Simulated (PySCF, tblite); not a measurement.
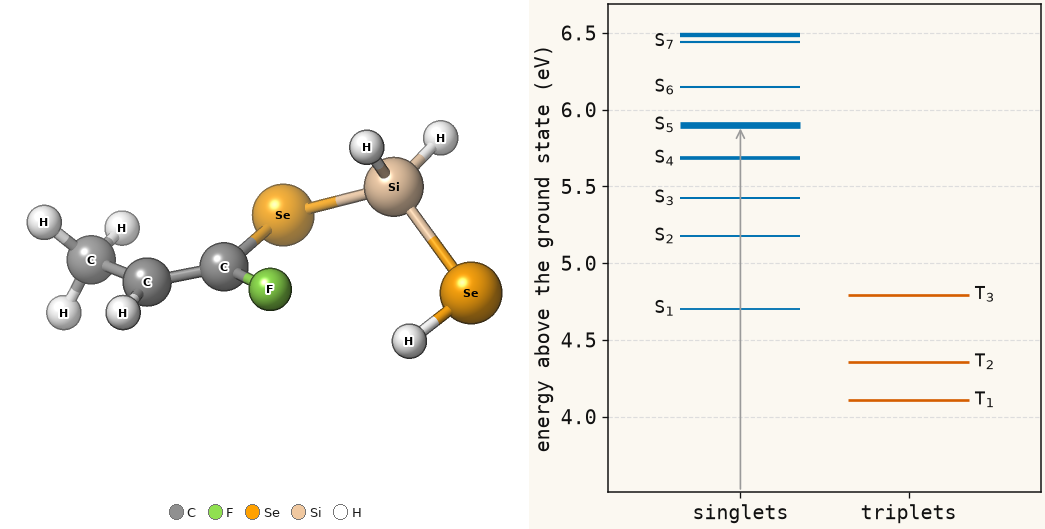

State diagram of C₃H₇FSe₂Si, SMILES C/C=C(/F)[Se][SiH2][SeH]. Vertical TDDFT excitations, CAM-B3LYP/def2-SVPD with PySCF 2.14.0, at a GFN2-xTB geometry (a minimum by its frequencies), gas phase. Triplets in the Tamm-Dancoff approximation; only the lowest 8 singlets and 3 triplets were computed. Thicker singlet lines are brighter; the arrow marks the brightest. S0, at zero, lies below the range drawn.

Question: How many of the triplet levels drawn lie below S1?

Answer: 2 of 3 (T1 4.11 eV, T2 4.35 eV, T3 4.79 eV; S1 4.70 eV).

Question: What are the energy, strength and character of the state that the arrow marks?

Answer: S5 at 5.90 eV (210 nm), f = 0.203, mixed, the largest part being HOMO−1 → LUMO+1 (24 %).

Question: What character does the calculation give T1?

Answer: Mixed, the largest part being HOMO → LUMO+3 (23 %).

Note: the tight-binding geometry is rougher than a DFT one and adds to the error; spin-orbit coupling is left out, and with Se it can shift these levels and split any degenerate set; one conformer of a flexible molecule; core orbitals are frozen in the response.

Wall-clock with 14 atoms in the input: TDDFT CAM-B3LYP/def2-SVPD in PySCF, 1.7 min, on one thread of Intel Xeon Platinum 8175M. The hosts were shared with other jobs, which can slow a run.
